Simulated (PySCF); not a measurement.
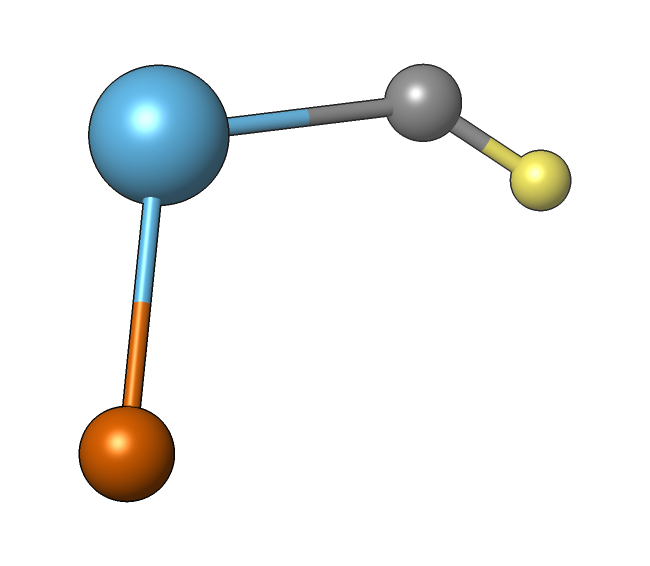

Ball-and-stick drawing of a structure. Colours: lawrencium blue, sulfur orange, oxygen grey, hydrogen yellow.

The species is neutral and a spin singlet.

Question: Give the formula.

Answer: HLrOS, 4 atoms: 1 hydrogen, 1 lawrencium, 1 oxygen and 1 sulfur.

Question: Which point group does it belong to?

Answer: Cs.

Question: Count the bonded pairs by element.

Answer: 1 Lr–S, 1 Lr–O, 1 O–H. Sticks follow a distance rule.

Question: How many atoms are distinct by symmetry?

Answer: 4: 1 Lr, 1 S, 1 O, 1 H.

More results for the same structure follow; atom numbers are the same in all pictures, views and colours differ. Computed geometry: PBE/RSC97/def2-SVP with core potentials optimisation.

Geometry

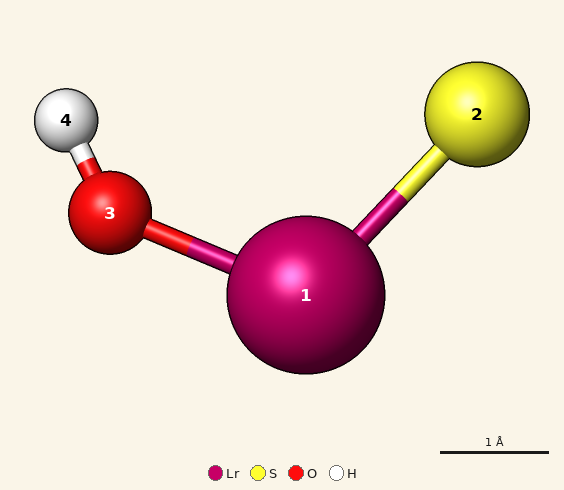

Question: Which bond is the longest?

Answer: Lr1–S2, 2.320 Å.

Dipole moment

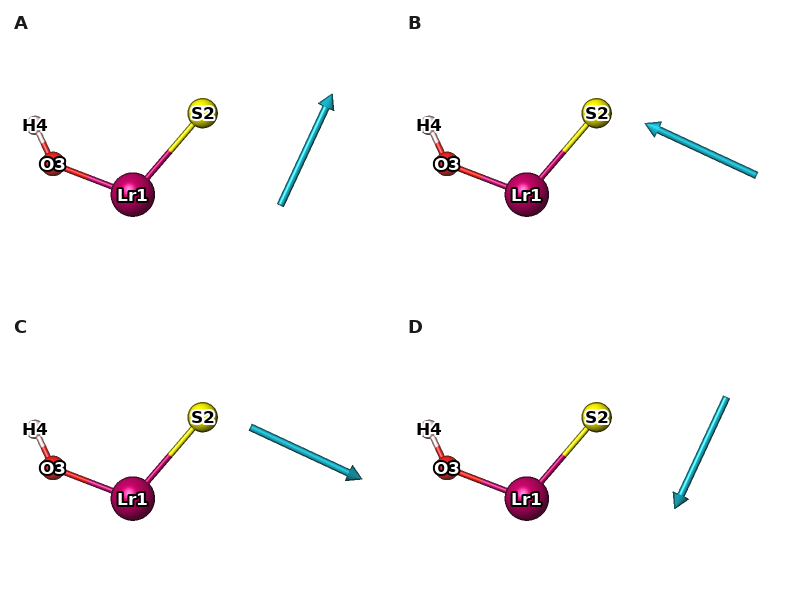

The same molecule four times, each with an arrow. Method: RKS-based PBE, Lr Stuttgart RSC 1997 with ECP60, S def2-SVP, O def2-SVP, H def2-SVP; scalar-relativistic core potentials; density fitting (PySCF 2.14.0).

Question: Which arrow points along the dipole moment, from the negative to the positive end?

Answer: D. The dipole moment is 5.89 D; it points from the side of S2 to the side of Lr1, O3 (the outermost atoms at the two ends).

Charges

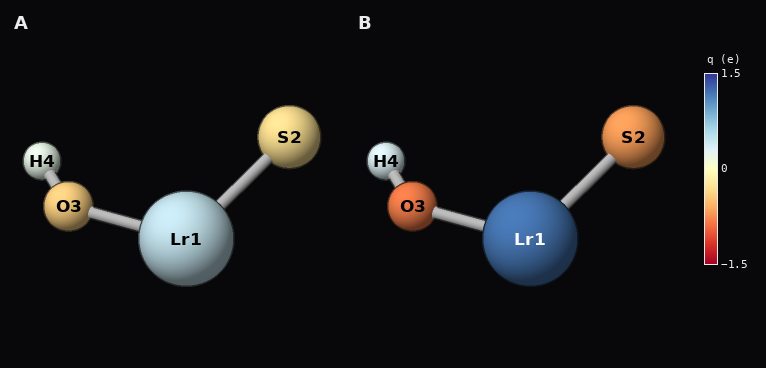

Atomic charges of one calculation by 2 schemes, on one colour scale. Computed with PBE/RSC97/def2-SVP, core potentials on Lr (PySCF 2.14.0).

Question: The schemes are Mulliken, atomic polar tensor. Which panel shows which?

Answer: A Mulliken, B atomic polar tensor.

List the charges (e), one line for each set of equivalent atoms.

```tsv
atom	Mulliken	atomic polar tensor
Lr1	0.44	1.17
S2	−0.27	−0.66
O3	−0.38	−0.82
H4	0.21	0.30
```

Vibrations

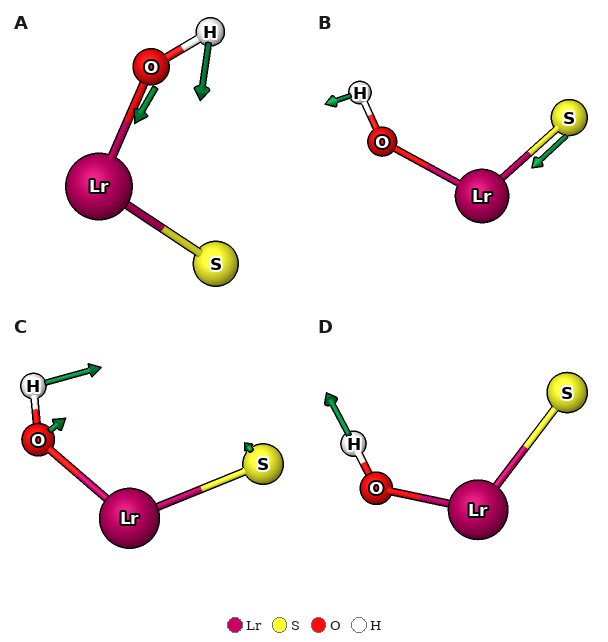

4 normal modes of one molecule or complex, as arrows. Harmonic vibrations computed with RKS-based PBE, Lr Stuttgart RSC 1997 with ECP60, S def2-SVP, O def2-SVP, H def2-SVP; scalar-relativistic core potentials; density fitting (PySCF 2.14.0) at a stationary point of the same level.

Question: Match the panels to the wavenumbers 131 cm⁻¹, 415 cm⁻¹, 612 cm⁻¹, 3793 cm⁻¹.

Answer: A: 612 cm⁻¹
B: 415 cm⁻¹, Lr–S stretching
C: 131 cm⁻¹
D: 3793 cm⁻¹, O–H stretching

Thermal motion

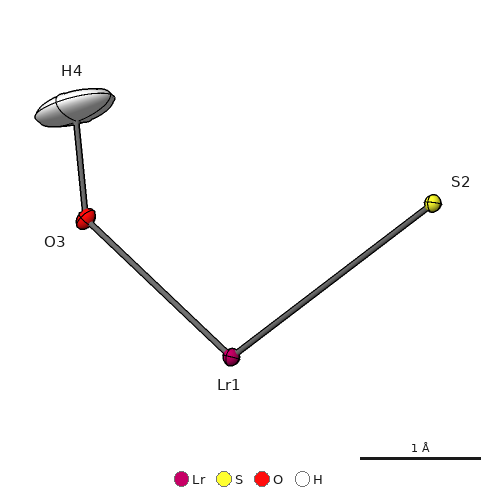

Displacement ellipsoids at the 50 % level, from the internal vibrations of the free molecule (harmonic, no overall translation or rotation; no half-axis is drawn under 0.075 Å). Vibrations computed with RKS-based PBE, Lr Stuttgart RSC 1997 with ECP60, S def2-SVP, O def2-SVP, H def2-SVP; scalar-relativistic core potentials; density fitting (PySCF 2.14.0). Temperature: 0 K (zero-point motion alone).

Question: Which atom has the largest mean-square displacement?

Answer: H4, with U_eq = 0.0314 Å².

Question: Does H4 move more along its bond or across it?

Answer: Across it: the root-mean-square amplitude is 0.081 Å along the bond and up to 0.236 Å across, since bending and torsion are softer than stretching.

Give the displacement parameters, one line for each set of equivalent atoms.

```csv
atom,U_eq (Å²),rms amplitudes (Å)
Lr1,0.00002,"0.001, 0.004, 0.007"
S2,0.00074,"0.002, 0.030, 0.036"
O3,0.0021,"0.017, 0.040, 0.065"
H4,0.0314,"0.079, 0.180, 0.236"
```

Mulliken values depend strongly on the basis set and can even reverse the polarity of a bond. The search tried a few shapes and spins; others may lie lower.

Timing: the PySCF run behind this (4 atoms in its input) needed 3.1 min of wall time on 2 threads of AMD EPYC 7R43 (Zen 3). The host was shared with other jobs, which can slow a run.
